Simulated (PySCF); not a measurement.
# C₄H₅F₃O₂Si (SMILES FC(F)=C(F)[SiH]1OCCO1): what the fields show

```csv
atom,x (Å),y (Å),z (Å)
F,-1.4194,0.8556,-1.5321
C,-2.2921,0.7328,-0.5626
F,-3.4814,1.1118,-0.9320
C,-1.9613,0.2640,0.6460
F,-2.9349,0.1651,1.5664
Si,-0.2285,-0.2523,1.1202
O,0.4240,-1.4792,0.1906
C,1.3587,-0.9324,-0.7236
C,1.9036,0.3589,-0.0973
O,0.8554,0.9339,0.6620
H,-0.2549,-0.6122,2.5569
H,0.8577,-0.7167,-1.6845
H,2.1593,-1.6644,-0.9108
H,2.7656,0.1422,0.5602
H,2.2329,1.0747,-0.8664
```

Geometry: PBE0-D3(BJ)/def2-SVP.

All numbers below come from PySCF, CAM-B3LYP/def2-SVPD, SCF density, gas phase.

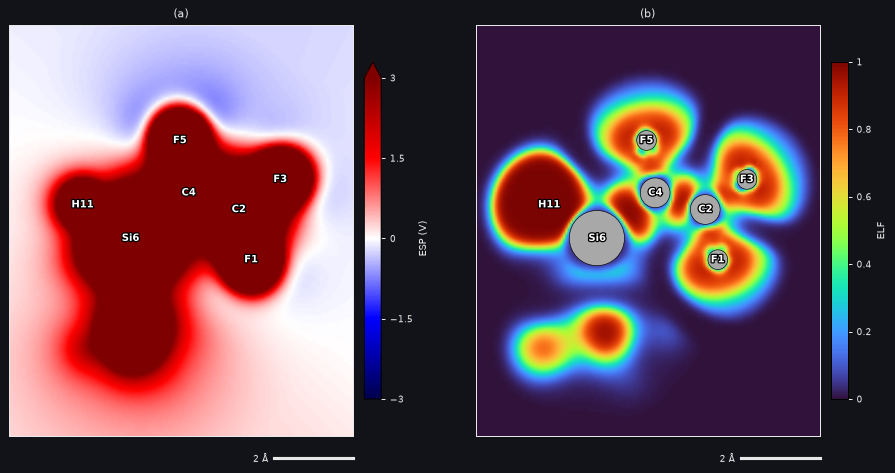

Figure 1. (a) molecular electrostatic potential; (b) ELF on the plane of atoms C2, C4 and F5. Grey discs cover the atomic cores in the ELF map.

**Describe what can be read from this map.**

- The plane passes through F, C, Si and H nuclei.
- C–F (1.30 Å): the ELF peaks at about 0.85 between the atoms: a polar covalent bond.
- C–C (1.34 Å): the ELF peaks at about 0.95 between the atoms; a multiple bond.
- C–Si (1.87 Å): the ELF peaks at about 1 between the atoms (localised, covalent bonding).
- C–F (1.34 Å): the ELF peaks at about 0.85 between the atoms (a polar covalent bond).
- The ELF also peaks beside F1, F3 and F5, away from the bonds: lone-pair regions.
- In this plane, outside the dense part of the molecule, the potential is most negative (−0.7 V) near F5.

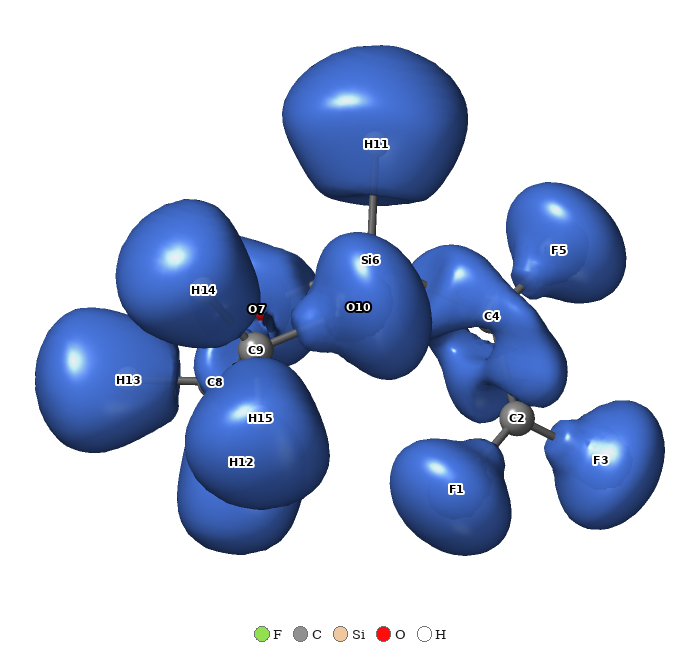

Figure 2. Isosurface of the electron localisation function at 0.75 (blue), seen at a tilt. Core shells and regions of very low density are left out.

**Identify the bonds, lone pairs and shells in this picture.**

The ELF exceeds this value in one region between bonded C–C atoms (shared pairs), five regions around hydrogen nuclei, one region on C in which the atom's valence shell and bonds are merged, three regions on F in which the atom's valence shell and bonds are merged and two regions on O in which the atom's valence shell and bonds are merged.

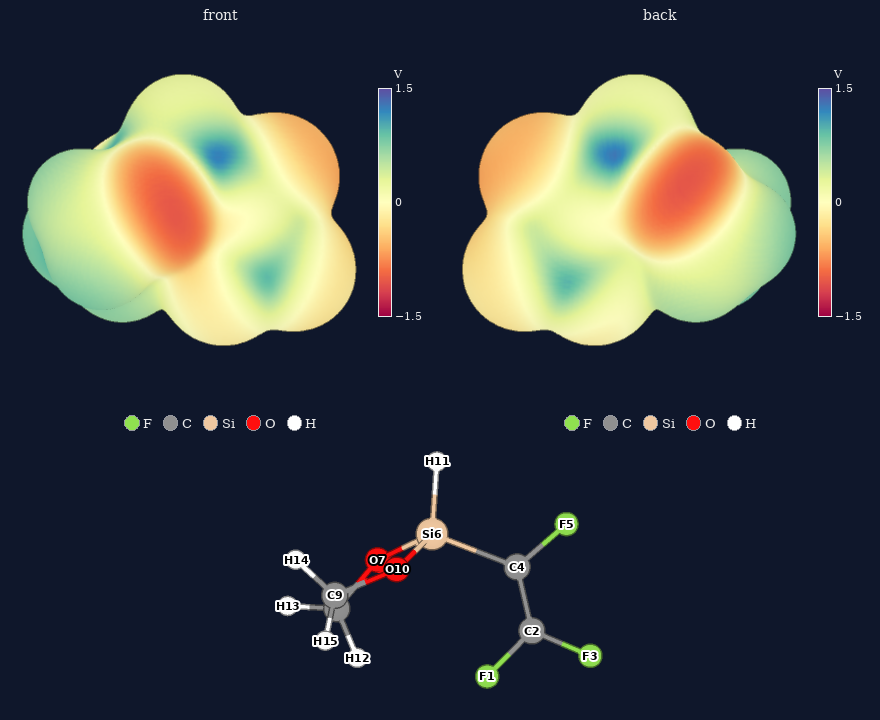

Figure 3. The molecular electrostatic potential painted on the density surface at 0.001 e/bohr³, seen from the front and from behind; the colour scale runs from red (negative) to blue (positive). The bare structure is drawn below in the same view.

**Where is the surface potential most negative and most positive?**

The most negative region (about −1.0 V) lies over O7 and O10, the most positive (about +1.2 V) over Si6.

**What dipole moment does the calculation give?**

Its dipole moment is 2.24 D.

The TDDFT CAM-B3LYP/def2-SVPD run behind this (15 atoms in its input) took 7.6 min (wall time) on one thread of Arm Neoverse V1, with a peak memory of 1.5 GiB. The host was shared, so the time is rough.
